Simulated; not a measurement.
# Phonon-limited resistivity of Ir(100) film of 5 layers, part 2 of 4

The plan: relax Ir(100) film of 5 layers, check its phonons, and, if the lattice is stable, compute its Eliashberg function and ρ(T).

DFT PBE, scalar-relativistic, plane waves, PAW; PAW set soft_1.

So far: The structure; Rough relaxation.

## (3) Relaxation

Lattice constant and positions set the bands and the force constants, so the cell is relaxed first.

Input file input.yaml:

```yaml
crystal:
  lattice:
    - [2.7063807833, 0.0, 0.0]
    - [0.0, 2.7063807833, 0.0]
    - [0.0, 0.0, 39.159999864]
  atoms:
    - { symbol: Ir, position: [0.0, 0.0, 0.1408905986] }
    - { symbol: Ir, position: [0.5, 0.5, 0.1881852332] }
    - { symbol: Ir, position: [0.0, 0.0, 0.2385086832] }
    - { symbol: Ir, position: [0.5, 0.5, 0.2888321331] }
    - { symbol: Ir, position: [0.0, 0.0, 0.3361267678] }
  periodic: [true, true, false]
kpoints:
  mp_grid: { grid: [10, 10, 1] }
hamiltonian:
  xc: pbe
  pseudopotentials: { kind: paw, paw: { folder: soft_1 } }
scf:
  occupations: { method: gaussian, width: 0.1 }
output:
  forces: true
  stress: true
  eigenvalues: true
  write_density: true
  write_potential: true
  elf: true
  volumetric_format: npy
relax:
  adjacent_minimum: "off"
  f_tol: 0.005
  max_steps: 80
  cell: { stress_2d_tol: 0.02 }
```

Started as:

```
dft run input.yaml --threads 4 --pin off --max-ram 20480MiB --backend cpu --events-out ev --progress --plain --runs-dir out
```

Numbers of over 12 decimals in the logs are rounded to 6 here.

The program printed:

```text
[the first part of the log is left out]
  E_ewald      = 284506.456994
  E_smearing   = -0.025799  (= −TS)
  E_closure    = -0.000000  (closes the sum)
  Σ components = -59681.563065   (vs F -59681.563065, Δ=0.00e0)
--- Forces (eV/Å), atoms counted from 1 ---
  atom   1  Ir     0.00000000     0.00000000     0.00031978
  atom   2  Ir    -0.00000000     0.00000000    -0.00021254
  atom   3  Ir     0.00000000    -0.00000000     0.00000000
  atom   4  Ir    -0.00000000     0.00000000     0.00021254
  atom   5  Ir     0.00000000     0.00000000    -0.00031978
  max |Σ_I F_I| component: 5.42e-20 eV/Å
--- 2D stress c σ (N/m, compression-positive) ---
        0.002470       0.000000       0.000000
        0.000000       0.002470       0.000000
        0.000000       0.000000       0.000000
  P = ½ c Tr σ = 0.0025 N/m
--- Band table (eV; the first three rows and the last of 21) ---
[...]
--- Relaxed structure (4 steps of the walk, 3 accepted, 1 SCFs on fresh bases) ---
[...]
cell:  # Å, volume = 286.4862 Å³
    - [2.704771, 0, 0.0]
    - [0, 2.704771, 0.0]
    - [0.0, 0.0, 39.159999864]
  atoms:
    - { symbol: Ir, position: [0, 0, 0.140840] }
    - { symbol: Ir, position: [0.5, 0.5, 0.188035] }
    - { symbol: Ir, position: [0, 0, 0.238509] }
    - { symbol: Ir, position: [0.5, 0.5, 0.288982] }
    - { symbol: Ir, position: [0, 0, 0.336177] }
```

The job ended after 37 s (4 threads of Arm Neoverse V1, shared host; peak memory 0.78 GiB; 2.4 min of CPU time).

The steps of the relaxation:

| step | energy less that of the first step (eV) | largest force component (eV/Å) | volume (Å³) |
| --- | --- | --- | --- |
| 1 | 0.0000 | 0.1012 | 286.83 |
| 2 | 0.0004 | 0.1247 | 285.94 |
| 3 | -0.0007 | 0.0010 | 286.47 |
| 4 | -0.0007 | 0.0003 | 286.49 |
| 5 | -0.0006 | 0.0003 | 286.49 |

The log counts 1 steps on a newly chosen plane-wave basis, not all of them marked here; energy and pressure can jump at such steps. Relaxation step 2 was tried and not accepted.

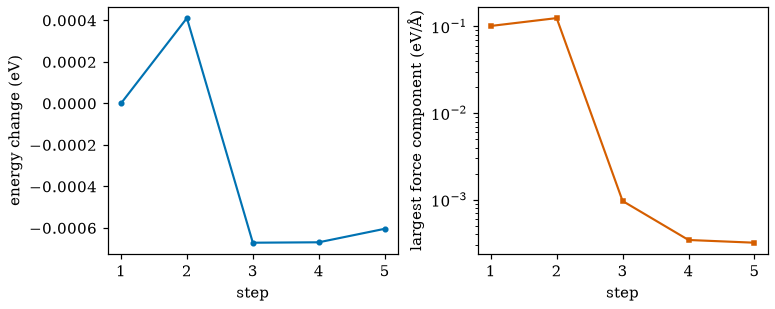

Energy and largest force along the relaxation.

| cell as run | before | after | change |
| --- | --- | --- | --- |
| a (Å) | 2.706 | 2.705 | -0.1 % |
| b (Å) | 2.706 | 2.705 | -0.1 % |

Final coordinates:

```cif
data_structure
_symmetry_space_group_name_H-M 'P 1'
_symmetry_Int_Tables_number 1
_cell_length_a 2.7048
_cell_length_b 2.7048
_cell_length_c 39.1600
_cell_angle_alpha 90.000
_cell_angle_beta 90.000
_cell_angle_gamma 90.000
_cell_volume 286.49
loop_
_atom_site_label
_atom_site_type_symbol
_atom_site_fract_x
_atom_site_fract_y
_atom_site_fract_z
_atom_site_occupancy
Ir1 Ir 0.00000 0.00000 0.14084 1
Ir2 Ir 0.50000 0.50000 0.18804 1
Ir3 Ir 0.00000 0.00000 0.23851 1
Ir4 Ir 0.50000 0.50000 0.28898 1
Ir5 Ir 0.00000 0.00000 0.33618 1
```

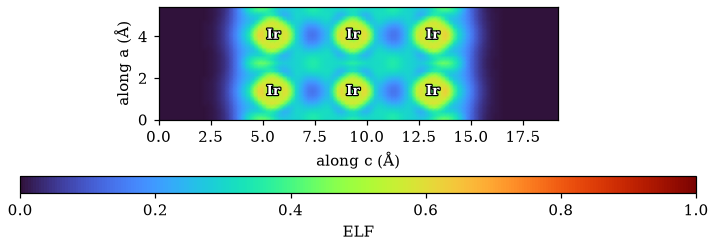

ELF in the ca plane at fractional y = 0.000, with atoms of Ir within 0.2 Å of it. It is the smooth field of the valence electrons, not physical close to the nuclei. The map starts off the cell's origin, so that atoms lie inside it. The far vacuum is left out of the map.

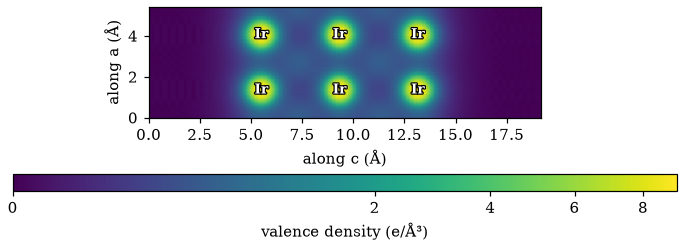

Valence density in the ca plane at fractional y = 0.000, with atoms of Ir within 0.2 Å of it. It is the smooth field of the valence electrons, not physical close to the nuclei. The map starts off the cell's origin, so that atoms lie inside it. The colour scale is stretched toward low values. The far vacuum is left out of the map.

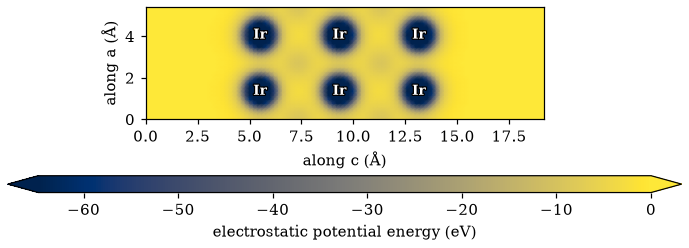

Electrostatic potential energy in the ca plane at fractional y = 0.000, with atoms of Ir within 0.2 Å of it. With pseudopotentials it is smooth inside the atoms' cores, unlike the true potential. The map starts off the cell's origin, so that atoms lie inside it. The far vacuum is left out of the map.

## (4) Tight relaxation

Residual forces and stress shift phonon frequencies, so the cell is relaxed again, with tight thresholds and the mesh and smearing of this input.

input.yaml, the sections that differ from step 3:

```yaml
crystal:
  lattice:
    - [2.7047709499, 0.0, 0.0]
    - [0.0, 2.7047709499, 0.0]
    - [0.0, 0.0, 39.159999864]
  atoms:
    - { symbol: Ir, position: [0.0, 0.0, 0.140839968] }
    - { symbol: Ir, position: [0.5, 0.5, 0.188035159] }
    - { symbol: Ir, position: [0.0, 0.0, 0.2385086832] }
    - { symbol: Ir, position: [0.5, 0.5, 0.2889822074] }
    - { symbol: Ir, position: [0.0, 0.0, 0.3361773983] }
  periodic: [true, true, false]
kpoints:
  mp_grid: { grid: [12, 12, 1] }
scf:
  occupations: { method: methfessel_paxton, width: 0.2 }
relax:
  adjacent_minimum: "off"
  f_tol: 0.001
  max_steps: 60
  cell: { stress_2d_tol: 0.002 }
# hamiltonian, output: as in step 3
```

The program printed:

```text
[the first part of the log is left out]
  E_ewald      = 284185.908911
  E_smearing   = 0.000407  (= −TS)
  E_closure    = 0.000000  (closes the sum)
  Σ components = -59681.522038   (vs F -59681.522038, Δ=0.00e0)
--- Forces (eV/Å), atoms counted from 1 ---
  atom   1  Ir    -0.00000000     0.00000000     0.00002153
  atom   2  Ir    -0.00000000     0.00000000     0.00001723
  atom   3  Ir     0.00000000     0.00000000     0.00000000
  atom   4  Ir    -0.00000000     0.00000000    -0.00001723
  atom   5  Ir    -0.00000000     0.00000000    -0.00002153
  max |Σ_I F_I| component: 8.44e-29 eV/Å
--- 2D stress c σ (N/m, compression-positive) ---
       -0.000502       0.000000       0.000000
        0.000000      -0.000502       0.000000
        0.000000       0.000000       0.000000
  P = ½ c Tr σ = -0.0005 N/m
--- Band table (eV; the first three rows and the last of 28) ---
[...]
--- Relaxed structure (5 steps of the walk, 4 accepted, 1 SCFs on fresh bases) ---
[...]
cell:  # Å, volume = 287.3031 Å³
    - [2.708625, 0, 0.0]
    - [0, 2.708625, 0.0]
    - [0.0, 0.0, 39.159999864]
  atoms:
    - { symbol: Ir, position: [0, 0, 0.141188] }
    - { symbol: Ir, position: [0.5, 0.5, 0.188262] }
    - { symbol: Ir, position: [0, 0, 0.23850868318] }
    - { symbol: Ir, position: [0.5, 0.5, 0.288755] }
    - { symbol: Ir, position: [0, 0, 0.335829] }
```

The job ended after 60 s (4 threads; peak memory 0.84 GiB).

Step by step:

| step | energy less that of the first step (eV) | largest force component (eV/Å) | volume (Å³) |
| --- | --- | --- | --- |
| 1 | 0.0000 | 0.0561 | 286.49 |
| 2 | 0.0035 | 0.1551 | 288.23 |
| 3 | -0.0012 | 0.0044 | 287.25 |
| 4 | -0.0012 | 0.0025 | 287.30 |
| 5 | -0.0012 | 0.0000 | 287.30 |
| 6 | -0.0013 | 0.0000 | 287.30 |

The log counts 1 steps on a newly chosen plane-wave basis, not all of them marked here; energy and pressure can jump at such steps. Relaxation step 2 was tried and not accepted.

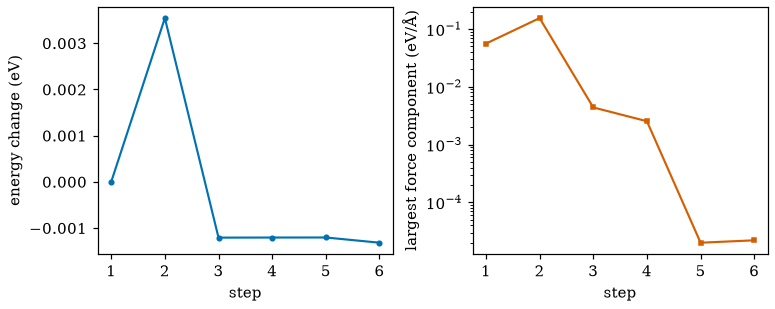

Energy and largest force along the relaxation.

| cell as run | before | after | change |
| --- | --- | --- | --- |
| a (Å) | 2.705 | 2.709 | +0.1 % |
| b (Å) | 2.705 | 2.709 | +0.1 % |

The atoms that moved most (Å, along periodic axes as changes of fractional coordinates times the final cell, across vacuum about the mean position):

| atom | dx | dy | dz | length |
| --- | --- | --- | --- | --- |
| Ir5 | 0.000 | 0.000 | -0.014 | 0.014 |
| Ir1 | 0.000 | 0.000 | 0.014 | 0.014 |
| Ir4 | 0.000 | 0.000 | -0.009 | 0.009 |
| Ir2 | 0.000 | 0.000 | 0.009 | 0.009 |

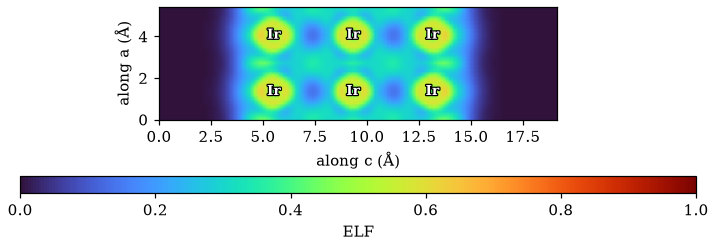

ELF in the ca plane at fractional y = 0.000, with atoms of Ir within 0.2 Å of it. It is the smooth field of the valence electrons, not physical close to the nuclei. The map starts off the cell's origin, so that atoms lie inside it. The far vacuum is left out of the map.

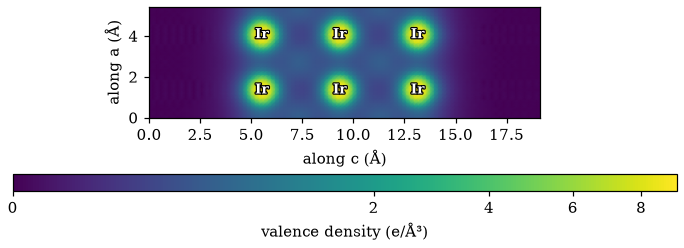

Valence density in the ca plane at fractional y = 0.000, with atoms of Ir within 0.2 Å of it. It is the smooth field of the valence electrons, not physical close to the nuclei. The map starts off the cell's origin, so that atoms lie inside it. The colour scale is stretched toward low values. The far vacuum is left out of the map.

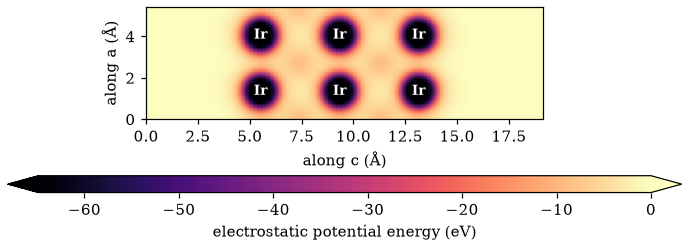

Electrostatic potential energy in the ca plane at fractional y = 0.000, with atoms of Ir within 0.2 Å of it. With pseudopotentials it is smooth inside the atoms' cores, unlike the true potential. The map starts off the cell's origin, so that atoms lie inside it. The far vacuum is left out of the map.

The relaxation ends with a largest force component of 2.2e-5 eV/Å.

## (5) Lattice stability: q 2×2×1, k 6×6×1

Before any scattering is computed, the phonons show whether the structure is a minimum.

Input file input.yaml:

```yaml
crystal:
  lattice:
    - [2.7086245603, 0.0, 0.0]
    - [0.0, 2.7086245603, 0.0]
    - [0.0, 0.0, 39.159999864]
  atoms:
    - { symbol: Ir, position: [0.0, 0.0, 0.141188083] }
    - { symbol: Ir, position: [0.5, 0.5, 0.1882619496] }
    - { symbol: Ir, position: [0.0, 0.0, 0.2385086832] }
    - { symbol: Ir, position: [0.5, 0.5, 0.2887554168] }
    - { symbol: Ir, position: [0.0, 0.0, 0.3358292833] }
  periodic: [true, true, false]
kpoints:
  mp_grid: { grid: [6, 6, 1] }
hamiltonian:
  xc: pbe
  pseudopotentials: { kind: paw, paw: { folder: soft_1 } }
scf:
  occupations: { method: methfessel_paxton, width: 0.2 }
output:
  eigenvalues: true
phonons:
  method: dfpt
  qmesh: [2, 2, 1]
  temperatures: { t_max: 1000, t_step: 50 }
  qpath:
    path: [[0.0, 0.0, 0.0], [0.0, 0.5, 0.0], [0.5, 0.5, 0.0], [0.0, 0.0, 0.0]]
    npoints: 10
```

The program printed:

```text
Warning: crystal.symmetry: narrowed to the stabiliser of the run's FFT grids — unitary ops 16 → 8. A phonons.method: dfpt run fills in the rows of the dynamical matrix that it does not solve by its symmetry operations, which is exact only for operations that map its FFT grids onto themselves: filled in by any other, the frequencies could depend on the order in which like atoms are typed, or, by more than the grids' own error, on where the crystal sits among the grids' points. Excluded: 8 operations. The run can therefore solve more perturbations, solve them on more k-points, or both, and cost more. [rest of the remark cut]
[...]
Crystal: 5 atoms, lattice volume = 287.303 Å³
Basis set: ecut = 420 eV, 5703 PW (Γ), exchange–correlation on 40×40×540 points (8 copies of the dense FFT grid, shifted against one another)
Bands: 51, of which v1, the nominal top of the filled ones, is band 43 counted from 1 (42 counted from 0)
Symmetry: 16 space group operations
k-points: 10 of 36 (irreducible under 8 space group operations)
[...]
SCF iter  14: F=-59681.438235 eV  HF=-59681.438235 eV  |F-HF|=4.58e-10  |Δ(HF+E_count)|=  4.95e-10  S|Δr|=    0.00e0  Δρ=2.75e-8  dr2=1.42e-12  ethr=1.00e-12  ⟨swp⟩=31.7  Hψ=4348  notcnv=0
SCF 1 converged in 14 iterations: F = -59681.438235 eV  dr2 = 1.42e-12
[...]
phonons: the bands overlap, so this run is a metal and interpolates without the dipole-dipole term. If the crystal is really an insulator or semiconductor, its LO-TO splitting is missing
NSCF: frozen V_eff on 10 k-points
[...]
DFPT response loops at q = (0, 0, 0) (fractional): preconditioner auto → none (partly filled bands, converged f_vac=0.706); β = 0.50; Anderson in place of MSR1
[...]
SCF converged after 14 iterations
Stability not checked: this state was not tested for a lower state beside it, because cold or Methfessel-Paxton smearing, or corrected tetrahedra, fill the levels in a way that the test cannot read (fill_not_monotonic; see scf.lower_state_search)
Free energy (F): -59681.438235 eV
[...]
Internal energy: -59681.442319 eV  (E = F + TS)
E sigma→0 (E₀):  -59681.439256 eV
Entropy (-TS):   0.004084 eV (0.817 meV/atom)
Fermi energy:    -5.463736 eV
Step filling:    the computed levels leave a gap of 0.0501 eV = 0.3 smearing widths at the electron count; against every level under it full and every level over it empty, smearing changes F+E_penalty+E_count by +4.132 meV and its σ→0 estimate by +3.111 meV
[...]
--- Band table (eV; the first three rows and the last of 10) ---
  k-point 0: bands = [... 39 lower, -6.6899, -6.3253, -6.0122, -5.2163, -5.1154, -5.1154, -4.9100, -4.5301, ... 4 higher]
  k-point 1: bands = [... 39 lower, -6.6637, -6.6006, -6.3840, -6.1278, -5.9496, -5.0596, -4.9308, -4.9209, ... 4 higher]
  k-point 2: bands = [... 39 lower, -6.8954, -6.4993, -5.6787, -5.4955, -5.4115, -5.2280, -4.7959, -4.6522, ... 4 higher]
  k-point 9: bands = [... 39 lower, -4.7583, -3.8824, -3.8804, -3.7074, -3.2141, -3.2140, -2.2509, -2.2509, ... 4 higher]
--- Phonons (Γ-DFPT): 10 representative perturbations + reference (Σ response iterations 82) ---
  ASR residual: 1.791e-4 → 0.000e0 eV/Å²; symmetrization residual: 4.345e-5 eV/Å²
  The last average, over the group as it would stand without the narrowing to the FFT grids, took up to 3.351e-7 eV/Å² of the zone centre's force constants
  ASR residual per site (eV/Å²): 1.79e-4 1.07e-4 1.61e-4 1.07e-4 8.58e-5
  Γ frequencies (cm⁻¹): 0.00 0.00 0.00 54.27 54.27 89.15 100.90 100.90 137.79 137.79 150.44 150.44 153.12 183.01 197.40
--- Phonons (arbitrary-q DFPT): 3 irreducible q on the 2×2×1 mesh ---
  q = [0.0000, 0.0000, 0.0000] (star 1, of the zone-centre solve; hermiticity 5.06e-6, symmetrization 1.30e-12, taken by the last average 1.95e-8): -0.00 0.00 0.00 54.27 54.27 89.15 100.90 100.90 137.79 137.79 150.44 150.44 153.12 183.01 197.40
  q = [0.0000, -0.5000, 0.0000] (star 2, 15 solved perturbations in 240 linear systems a pass and spin channel, the states on 16 of 36 k-point pairs; hermiticity 2.75e-6, symmetrization 3.39e-14, taken by the last average 1.85e-6): 101.52 106.45 107.86 112.72 116.80 116.82 116.95 125.82 135.74 143.51 175.06 187.58 194.70 196.12 203.19
[...]
sum rule: each row above includes the acoustic sum rule's correction from the zone centre's row sums; it moved no ω² by more than (0.50 cm⁻¹)²
  mesh force constants: q→R imaginary residual 1.51e-17; ASR residual 1.791e-4 → 0.000e0 eV/Å²; symmetrization residual 1.599e-14 eV/Å²
  interpolated dispersion: 31 rows × 15 modes
  density of states and harmonic sums: on the 24×24×1 q-mesh, interpolated from the force constants of a 2×2×1 supercell (no non-analytic term)
  largest difference from the sums on the solved wave vectors: F 1.43e-1 eV, S 2.08e-4 and C_V 6.42e-5 eV/K
  zero-point energy: 0.131394 eV/cell   skipped modes (ω ≤ 0): 3   left out of the sums: 3.47e-4 of the cell's modes: C_V's classical limit lies that fraction below 3 k_B per atom; for a crystal, a wire or a layer, F and S can be off by more, and a phonons.interpolated_qmesh denser along its periods is the remedy for the sampling
```

The job ended after 5.7 min (4 threads; peak memory 3 GiB).

This step gave:

```yaml
zero_point_energy: 0.1314 eV/cell
share_of_imaginary_modes: 0
highest_frequency_on_the_path_or_at_a_solved_wavevector: 203.2 cm⁻¹
```

Solved on the 2×2×1 mesh alone; all other wavevectors are interpolated. The phonon branches at the labelled points (cm⁻¹):

| point | branch 1 | branch 2 | branch 3 | branch 4 | branch 12 | branch 13 | branch 14 | branch 15 |
| --- | --- | --- | --- | --- | --- | --- | --- | --- |
| Γ | 0 | 0 | 0 | 54 | 150 | 153 | 183 | 197 |
| X | 102 | 106 | 108 | 113 | 188 | 195 | 196 | 203 |
| M | 129 | 140 | 153 | 153 | 177 | 181 | 196 | 196 |
| Γ | 0 | 0 | 0 | 54 | 150 | 153 | 183 | 197 |

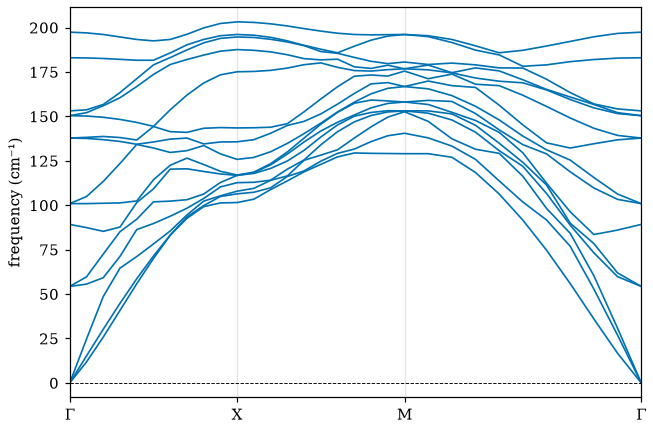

Phonon branches along the path.

Among the solved wavevectors the lowest mode, translations apart, is 54.3 cm⁻¹, so these are real on this k mesh.

(Part 2 of 4 ends here.)

[Logs are printed without paths, hosts, clocks, repeated set-up lines and the standing remarks that a program may print on its own settings, such as how far it seeks lower states.]

[Hosts, paths, dates, database ids (printed as entryN), source tags and the programs' standing remarks are cut or masked in the printed files.]
